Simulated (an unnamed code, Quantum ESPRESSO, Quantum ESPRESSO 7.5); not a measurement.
**Ballistic transmission: Pt chain with one P atom in line**

Aim: the zero-bias transmission with pwcond for this junction: Pt chain with one P atom in line.

Method: plane-wave DFT, PBE, GBRV ultrasoft pseudopotentials (cross-check by the unnamed code with PAW datasets), in Quantum ESPRESSO 7.5.

## Step 1: Set-up

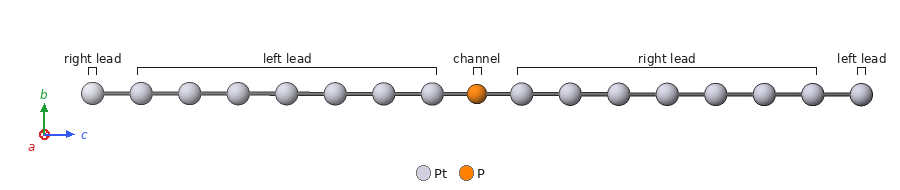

The starting structure, seen from the side, with the c axis across the page (platinum light grey, phosphorus orange). Some periodic images of atoms are drawn too.

The cell holds 15 atoms: 14 Pt and 1 P. Cell: a = 7.500 Å, b = 7.500 Å, c = 35.624 Å, α = 90.0°, β = 90.0°, γ = 90.0°. Regions: left lead, 7 atoms (7 Pt); channel, 1 atom (1 P); right lead, 7 atoms (7 Pt). Vacuum lies along a and b. The structure is stacked along c, and the current runs across the ab planes.

Coordinates:

```cif
data_structure
_symmetry_space_group_name_H-M 'P 1'
_symmetry_Int_Tables_number 1
_cell_length_a 7.5000
_cell_length_b 7.5000
_cell_length_c 35.6238
_cell_angle_alpha 90.000
_cell_angle_beta 90.000
_cell_angle_gamma 90.000
_cell_volume 2003.84
loop_
_atom_site_label
_atom_site_type_symbol
_atom_site_fract_x
_atom_site_fract_y
_atom_site_fract_z
_atom_site_occupancy
Pt1 Pt 0.50000 0.50000 0.00000 1
Pt2 Pt 0.50000 0.50000 0.06737 1
Pt3 Pt 0.50000 0.50000 0.13474 1
Pt4 Pt 0.50000 0.50000 0.20211 1
Pt5 Pt 0.50000 0.50000 0.26948 1
Pt6 Pt 0.50000 0.50000 0.33685 1
Pt7 Pt 0.50000 0.50000 0.40422 1
P8 P 0.50000 0.50000 0.46631 1
Pt9 Pt 0.50000 0.50000 0.52841 1
Pt10 Pt 0.50000 0.50000 0.59578 1
Pt11 Pt 0.50000 0.50000 0.66315 1
Pt12 Pt 0.50000 0.50000 0.73052 1
Pt13 Pt 0.50000 0.50000 0.79789 1
Pt14 Pt 0.50000 0.50000 0.86526 1
Pt15 Pt 0.50000 0.50000 0.93263 1
```

## Step 2: Self-consistent run

One periodic cell holds a stretch of lead, the junction and more lead; the atoms stay as built.

Contents of scf.in:

```
&control
  prefix = 'scf'
  outdir = './out'
  pseudo_dir = './pseudo'
  calculation = 'scf'
  tprnfor = .true.
/
&system
  ibrav = 0
  nat = 15
  ntyp = 2
  ecutwfc = 34
  ecutrho = 170
  occupations = 'smearing'
  smearing = 'mv'
  degauss = 0.01
/
&electrons
  conv_thr = 1e-07
  mixing_beta = 0.25
  electron_maxstep = 120
  mixing_mode = 'local-TF'
/
ATOMIC_SPECIES
  Pt  195.0840  pt_pbe_v1.4.uspp.F.UPF
  P   30.9738  p_pbe_v1.5.uspp.F.UPF
CELL_PARAMETERS angstrom
  7.50000000000000 0.00000000000000 0.00000000000000
  0.00000000000000 7.50000000000000 0.00000000000000
  0.00000000000000 0.00000000000000 35.62380000000000
ATOMIC_POSITIONS crystal
  Pt  0.500000000000 0.500000000000 0.000000000000
  Pt  0.500000000000 0.500000000000 0.067370690381
  Pt  0.500000000000 0.500000000000 0.134741380762
  Pt  0.500000000000 0.500000000000 0.202112071143
  Pt  0.500000000000 0.500000000000 0.269482761525
  Pt  0.500000000000 0.500000000000 0.336853451906
  Pt  0.500000000000 0.500000000000 0.404224142287
  P   0.500000000000 0.500000000000 0.466314654809
  Pt  0.500000000000 0.500000000000 0.528405167332
  Pt  0.500000000000 0.500000000000 0.595775857713
  Pt  0.500000000000 0.500000000000 0.663146548094
  Pt  0.500000000000 0.500000000000 0.730517238475
  Pt  0.500000000000 0.500000000000 0.797887928857
  Pt  0.500000000000 0.500000000000 0.865258619238
  Pt  0.500000000000 0.500000000000 0.932629309619
K_POINTS automatic
  1 1 3 0 0 0
```

Started as:

```console
$ OMP_NUM_THREADS=1 mpirun -n 4 pw.x -nk 1 -in scf.in > scf.out
```

What it wrote:

```text
Program PWSCF v.7.5 starts
[citation notice left out]

     Parallel version (MPI & OpenMP), running on       4 processor cores
     Number of MPI processes:                 4
     Threads/MPI process:                     1

     MPI processes distributed on     1 nodes
[...]
Current dimensions of program PWSCF are:
     Max number of different atomic species (ntypx) = 10
     Max number of k-points (npk) =  40000
     Max angular momentum in pseudopotentials (lmaxx) =  4
     Message from routine setup:
     using ibrav=0 with symmetry is DISCOURAGED, use correct ibrav instead

     R & G space division:  proc/nbgrp/npool/nimage =       4
     Subspace diagonalization in iterative solution of the eigenvalue problem:
     a serial algorithm will be used

     Parallelization info
     --------------------
     sticks:   dense  smooth     PW     G-vecs:    dense   smooth      PW
     Min         677     544    138               126541    90530   11514
     Max         678     545    139               126566    90547   11525
     Sum        2709    2177    553               506195   362145   46077

     Using Slab Decomposition

     bravais-lattice index     =            0
     lattice parameter (alat)  =      14.1729  a.u.
     unit-cell volume          =   13522.5742 (a.u.)^3
     number of atoms/cell      =           15
     number of atomic types    =            2
     number of electrons       =       229.00
     number of Kohn-Sham states=          138
     kinetic-energy cutoff     =      34.0000  Ry
     charge density cutoff     =     170.0000  Ry
     scf convergence threshold =      1.0E-07
     mixing beta               =       0.2500
     number of iterations used =            8  local-TF  mixing
     Exchange-correlation=  SLA  PW   PBX  PBC
                           (   1   4   3   4   0   0   0)

     celldm(1)=  14.172946  celldm(2)=   0.000000  celldm(3)=   0.000000
     celldm(4)=   0.000000  celldm(5)=   0.000000  celldm(6)=   0.000000

     crystal axes: (cart. coord. in units of alat)
               a(1) = (   1.000000   0.000000   0.000000 )
               a(2) = (   0.000000   1.000000   0.000000 )
               a(3) = (   0.000000   0.000000   4.749840 )

     reciprocal axes: (cart. coord. in units 2 pi/alat)
               b(1) = (  1.000000  0.000000  0.000000 )
               b(2) = (  0.000000  1.000000  0.000000 )
               b(3) = (  0.000000  0.000000  0.210533 )

     PseudoPot. # 1 for Pt read from file:
     ./pseudo/pt_pbe_v1.4.uspp.F.UPF
     Pseudo is Ultrasoft + core correction, Zval = 16.0
     Generated by new atomic code, or converted to UPF format
     Using radial grid of  985 points,  6 beta functions with:
                l(1) =   0
                l(2) =   0
                l(3) =   1
                l(4) =   1
                l(5) =   2
                l(6) =   2
     Q(r) pseudized with  8 coefficients,  rinner =    1.300   1.300   1.300
                                                       1.300   1.300

     PseudoPot. # 2 for P  read from file:
     ./pseudo/p_pbe_v1.5.uspp.F.UPF
     Pseudo is Ultrasoft + core correction, Zval =  5.0
     Generated by new atomic code, or converted to UPF format
     Using radial grid of  903 points,  6 beta functions with:
                l(1) =   0
                l(2) =   0
                l(3) =   1
                l(4) =   1
                l(5) =   2
                l(6) =   2
     Q(r) pseudized with  8 coefficients,  rinner =    1.300   1.300   1.300
                                                       1.300   1.300

     atomic species   valence    mass     pseudopotential
     Pt               16.00   195.08400     Pt( 1.00)
     P                 5.00    30.97380     P ( 1.00)

      8 Sym. Ops. (no inversion) found

   Cartesian axes

     site n.     atom                  positions (alat units)
         1        Pt     tau(   1) = (   0.5000000   0.5000000   0.0000000  )
         2        Pt     tau(   2) = (   0.5000000   0.5000000   0.3200000  )
         3        Pt     tau(   3) = (   0.5000000   0.5000000   0.6400000  )
         4        Pt     tau(   4) = (   0.5000000   0.5000000   0.9600000  )
         5        Pt     tau(   5) = (   0.5000000   0.5000000   1.2800000  )
         6        Pt     tau(   6) = (   0.5000000   0.5000000   1.6000000  )
         7        Pt     tau(   7) = (   0.5000000   0.5000000   1.9200000  )
         8        P      tau(   8) = (   0.5000000   0.5000000   2.2149200  )
         9        Pt     tau(   9) = (   0.5000000   0.5000000   2.5098400  )
        10        Pt     tau(  10) = (   0.5000000   0.5000000   2.8298400  )
        11        Pt     tau(  11) = (   0.5000000   0.5000000   3.1498400  )
        12        Pt     tau(  12) = (   0.5000000   0.5000000   3.4698400  )
        13        Pt     tau(  13) = (   0.5000000   0.5000000   3.7898400  )
        14        Pt     tau(  14) = (   0.5000000   0.5000000   4.1098400  )
        15        Pt     tau(  15) = (   0.5000000   0.5000000   4.4298400  )

     number of k points=     2  Marzari-Vanderbilt smearing, width (Ry)=  0.0100
                       cart. coord. in units 2pi/alat
        k(    1) = (   0.0000000   0.0000000   0.0000000), wk =   0.6666667
        k(    2) = (   0.0000000   0.0000000   0.0701778), wk =   1.3333333

     Dense  grid:   506195 G-vectors     FFT dimensions: (  60,  60, 288)

     Smooth grid:   362145 G-vectors     FFT dimensions: (  54,  54, 250)

     Estimated max dynamical RAM per process >     631.62 MB

     Estimated total dynamical RAM >       2.47 GB

     Initial potential from superposition of free atoms

     starting charge     221.9997, renormalised to     229.0000

     negative rho (up, down):  2.769E+00 0.000E+00
     Starting wfcs are  172 randomized atomic wfcs

     total cpu time spent up to now is        4.7 secs

     per-process dynamical memory:   174.9 Mb

     Self-consistent Calculation

     iteration #  1     ecut=    34.00 Ry     beta= 0.25
     Davidson diagonalization with overlap
     ethr =  1.00E-02,  avg # of iterations =  2.0

     negative rho (up, down):  3.010E+00 0.000E+00

     total cpu time spent up to now is       15.9 secs

     total energy              =   -2964.52091106 Ry
     estimated scf accuracy    <      84.12200324 Ry

     iteration #  2     ecut=    34.00 Ry     beta= 0.25
[...]
negative rho (up, down):  3.238E+00 0.000E+00

[...]
total energy              =   -2963.55686588 Ry
     estimated scf accuracy    <      15.30726032 Ry

[...]
iteration # 10     ecut=    34.00 Ry     beta= 0.25
[...]
negative rho (up, down):  2.575E+00 0.000E+00

[...]
total energy              =   -2962.53291702 Ry
     estimated scf accuracy    <       0.00385526 Ry

     iteration # 11     ecut=    34.00 Ry     beta= 0.25
[...]
c_bands:  1 eigenvalues not converged
[...]
negative rho (up, down):  2.543E+00 0.000E+00

[...]
total energy              =   -2962.53289266 Ry
     estimated scf accuracy    <       0.00218673 Ry

     iteration # 12     ecut=    34.00 Ry     beta= 0.25
[...]
c_bands:  1 eigenvalues not converged
[...]
negative rho (up, down):  2.513E+00 0.000E+00

[...]
total energy              =   -2962.53231878 Ry
     estimated scf accuracy    <       0.00132660 Ry

     iteration # 13     ecut=    34.00 Ry     beta= 0.25
[...]
negative rho (up, down):  2.512E+00 0.000E+00

[...]
total energy              =   -2962.53218588 Ry
     estimated scf accuracy    <       0.00092617 Ry

     iteration # 14     ecut=    34.00 Ry     beta= 0.25
[...]
negative rho (up, down):  2.510E+00 0.000E+00

[...]
total energy              =   -2962.53226747 Ry
     estimated scf accuracy    <       0.00027119 Ry

     iteration # 15     ecut=    34.00 Ry     beta= 0.25
[...]
negative rho (up, down):  2.511E+00 0.000E+00

[...]
total energy              =   -2962.53229589 Ry
     estimated scf accuracy    <       0.00005371 Ry

     iteration # 16     ecut=    34.00 Ry     beta= 0.25
[...]
negative rho (up, down):  2.513E+00 0.000E+00

[...]
total energy              =   -2962.53230220 Ry
     estimated scf accuracy    <       0.00002504 Ry

     iteration # 17     ecut=    34.00 Ry     beta= 0.25
[...]
negative rho (up, down):  2.513E+00 0.000E+00

[...]
total energy              =   -2962.53230877 Ry
     estimated scf accuracy    <       0.00000230 Ry

     iteration # 18     ecut=    34.00 Ry     beta= 0.25
[...]
negative rho (up, down):  2.512E+00 0.000E+00

[...]
total energy              =   -2962.53231721 Ry
     estimated scf accuracy    <       0.00000096 Ry

     iteration # 19     ecut=    34.00 Ry     beta= 0.25
[...]
negative rho (up, down):  2.512E+00 0.000E+00

[...]
total energy              =   -2962.53231823 Ry
     estimated scf accuracy    <       0.00000030 Ry

     iteration # 20     ecut=    34.00 Ry     beta= 0.25
[...]
negative rho (up, down):  2.512E+00 0.000E+00

[...]
End of self-consistent calculation

          k = 0.0000 0.0000 0.0000 ( 45245 PWs)   bands (ev):

   -55.8597 -55.8295 -55.7264 -55.6320 -55.5391 -55.4465 -55.3566 -55.2538
   -55.1418 -55.0374 -54.9336 -54.8203 -54.7619 -54.7577 -54.3859 -54.3859
   -54.3855 -54.3855 -54.3484 -54.3484 -54.3460 -54.3460 -54.3186 -54.3186
   -54.3096 -54.3096 -54.2916 -54.2916 -54.2886 -54.2886 -54.2697 -54.2697
   -54.2265 -54.2265 -54.2018 -54.2018 -54.2018 -54.2018 -54.1070 -54.1070
   -54.1069 -54.1069 -13.1311  -9.4468  -9.3814  -8.7966  -8.7527  -7.6403
    -7.5173  -6.8242  -6.8242  -6.7183  -6.7183  -6.5892  -6.5892  -6.3092
    -6.3092  -6.1990  -6.1990  -6.0389  -5.8816  -5.7067  -5.7067  -5.5682
    -5.5682  -4.9158  -4.9158  -4.7198  -4.7198  -4.6324  -4.5754  -4.4789
    -4.4750  -4.4743  -4.4510  -4.4465  -4.3731  -4.3687  -4.3611  -4.3238
    -4.3072  -4.3032  -4.2851  -4.2105  -4.2066  -4.1178  -4.1144  -4.0898
    -4.0338  -4.0306  -3.9626  -3.9626  -3.9303  -3.9278  -3.9018  -3.8264
    -3.8241  -3.7745  -3.7745  -3.7061  -3.7043  -3.6255  -3.6239  -3.5955
    -3.5265  -3.5252  -3.4970  -3.4958  -3.4870  -3.4723  -3.4713  -3.3435
    -3.1139  -3.0119  -3.0119  -2.9059  -2.8601  -2.8601  -2.8358  -2.7484
    -2.6179  -2.3691  -2.3691  -1.7842  -1.7842  -1.2055  -0.7119   0.7473
     0.7473   0.8497   0.8672   0.8672   1.3629   1.3631   1.4118   1.5197
     1.5197   2.2058

          k = 0.0000 0.0000 0.0702 ( 45269 PWs)   bands (ev):

   -55.8597 -55.8295 -55.7264 -55.6321 -55.5390 -55.4468 -55.3563 -55.2541
   -55.1416 -55.0375 -54.9336 -54.8203 -54.7617 -54.7578 -54.3859 -54.3859
   -54.3855 -54.3855 -54.3484 -54.3484 -54.3460 -54.3460 -54.3186 -54.3186
   -54.3096 -54.3096 -54.2916 -54.2916 -54.2886 -54.2886 -54.2697 -54.2697
   -54.2265 -54.2265 -54.2018 -54.2018 -54.2018 -54.2018 -54.1070 -54.1070
   -54.1070 -54.1070 -13.1311  -9.4918  -9.2670  -9.0512  -8.4369  -8.0305
    -7.0844  -6.8199  -6.8199  -6.7357  -6.7357  -6.5463  -6.5463  -6.5242
    -6.3989  -6.3989  -6.0823  -6.0823  -5.8575  -5.8575  -5.4011  -5.4011
    -5.3809  -5.0963  -5.0963  -4.8205  -4.6318  -4.5720  -4.5282  -4.5282
    -4.4788  -4.4742  -4.4592  -4.4512  -4.4467  -4.3725  -4.3682  -4.3173
    -4.3085  -4.3044  -4.2081  -4.2043  -4.1722  -4.1722  -4.1455  -4.1221
    -4.1186  -4.0285  -4.0254  -3.9351  -3.9324  -3.9231  -3.8988  -3.8226
    -3.8205  -3.7094  -3.7075  -3.6524  -3.6227  -3.6213  -3.5604  -3.5604
    -3.5295  -3.5282  -3.5271  -3.4940  -3.4928  -3.4733  -3.4723  -3.2509
    -3.2161  -3.2161  -3.1375  -3.0180  -2.8903  -2.7868  -2.6942  -2.6942
    -2.4254  -2.4254  -2.2878  -1.7778  -1.7778  -1.6093  -0.2978   0.5246
     0.7076   0.7076   0.9628   0.9628   1.2088   1.2088   1.5875   1.6938
     1.6939   2.0158

     the Fermi energy is    -3.0647 ev

!    total energy              =   -2962.53231893 Ry
     estimated scf accuracy    <       0.00000003 Ry
     smearing contrib. (-TS)   =       0.00109401 Ry
     internal energy E=F+TS    =   -2962.53341294 Ry

     The total energy is F=E-TS. E is the sum of the following terms:
     one-electron contribution =   -3452.18444913 Ry
     hartree contribution      =    1730.44407196 Ry
     xc contribution           =    -799.34287322 Ry
     ewald contribution        =    -441.45016254 Ry

     convergence has been achieved in  20 iterations

     negative rho (up, down):  2.512E+00 0.000E+00

     Forces acting on atoms (cartesian axes, Ry/au):

     atom    1 type  1   force =     0.00000000    0.00000000    0.00058513
     atom    2 type  1   force =     0.00000000    0.00000000    0.00234440
     atom    3 type  1   force =     0.00000000    0.00000000    0.00472983
     atom    4 type  1   force =     0.00000000    0.00000000    0.00057175
     atom    5 type  1   force =     0.00000000    0.00000000   -0.01884323
     atom    6 type  1   force =     0.00000000    0.00000000   -0.02088360
     atom    7 type  1   force =     0.00000000    0.00000000    0.08477557
     atom    8 type  2   force =     0.00000000    0.00000000    0.00004229
     atom    9 type  1   force =     0.00000000    0.00000000   -0.08477004
     atom   10 type  1   force =     0.00000000    0.00000000    0.02088780
     atom   11 type  1   force =     0.00000000    0.00000000    0.01880028
     atom   12 type  1   force =     0.00000000    0.00000000   -0.00055403
     atom   13 type  1   force =     0.00000000    0.00000000   -0.00475418
     atom   14 type  1   force =     0.00000000    0.00000000   -0.00234224
     atom   15 type  1   force =     0.00000000    0.00000000   -0.00058975

     Total force =     0.126535     Total SCF correction =     0.000469

[...]
=------------------------------------------------------------------------------=
   JOB DONE.
=------------------------------------------------------------------------------=
```

It took 3.7 min on 4 MPI ranks of Arm Neoverse V2, shared host; peak memory 2.5 GiB.

Read from the output:

* free energy: -40307.3056 eV
* Fermi energy: -3.065 eV

The program's own clock; routines nest. Time by routine:

```csv
routine,wall time (s),calls
PWSCF,219.2,1
electrons,212,1
c_bands,145.5,20
cegterg,143.2,40
h_psi,81.14,238
fftw,62.52,30046
vloc_psi,55.08,238
sum_band,36.14,20
calbec,19.46,286
newd,16.23,21
mix_rho,12.96,20
h_psi:calbec,12.79,238
add_vuspsi,12.57,238
s_psi,12.51,238
```

The run needed 20 iterations to bring the estimated error under 1e-07 Ry; the largest force on any atom, held or free, is 2.18 eV/Å.

[end of part 1 of 4]

[Logs are printed without paths, hosts, clocks, repeated set-up lines and the standing remarks that a program may print on its own settings, such as how far it seeks lower states.]

[Hosts, paths, dates, database ids (printed as entryN), source tags and the programs' standing remarks are cut or masked in the printed files.]

[Maps of the electrostatic potential energy from the unnamed code leave out the sawtooth potential of an applied field or a dipole correction, so their vacuum need not be flat; planar profiles and work functions include it.]
